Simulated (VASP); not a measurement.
# InSe bilayer: electron bands

InSe bilayer; a = 4.038 Å in the plane. These bands were computed with PBE in VASP (a plane-wave cutoff of 350 eV and 9 × 9 × 1 k-points). Dots are the computed points. Zero is the top of the valence band.

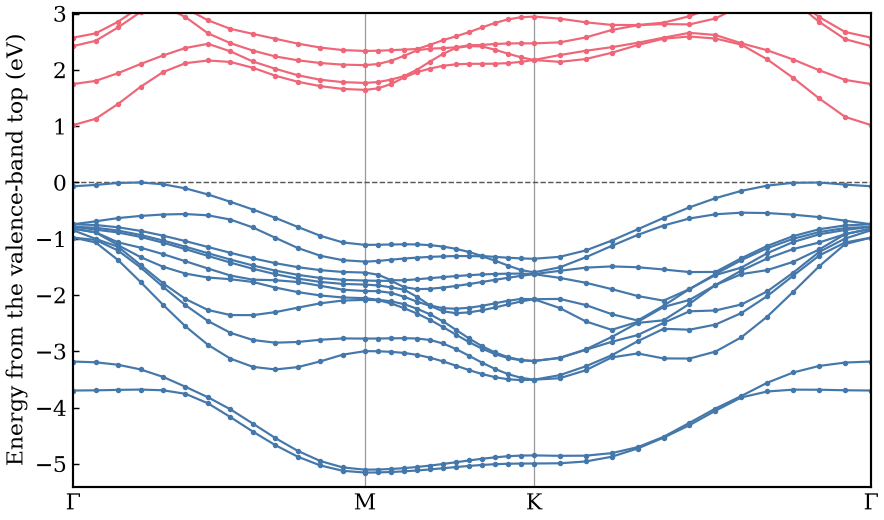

Along this path the valence-band top lies between Γ and M (about 23 % of the way from Γ) and the conduction-band bottom at Γ. The gap between them is 1.02 eV and indirect; the smallest vertical gap is 1.09 eV, at Γ. Another maximum, between Γ and K (about 15 % of the way from Γ), lies only 1 meV lower. The top valence bands (12 of them) reach down to −5.2 eV. Gaps from PBE tend to fall short of measured ones, often by a third or more. Spin–orbit coupling is left out.

| point | highest filled (eV) | lowest empty (eV) | difference (eV) |
| --- | --- | --- | --- |
| Γ | −0.07 | 1.02 | 1.09 |
| M | −1.11 | 1.65 | 2.75 |
| K | −1.36 | 2.18 | 3.53 |

The run (VASP, SCF and bands, PBE+D3(BJ), InSe, 8 atoms, k-mesh 9×9×1, cutoff 350 eV) took 22 s on 4 MPI ranks of Intel Xeon 6975P-C (Granite Rapids), shared host.
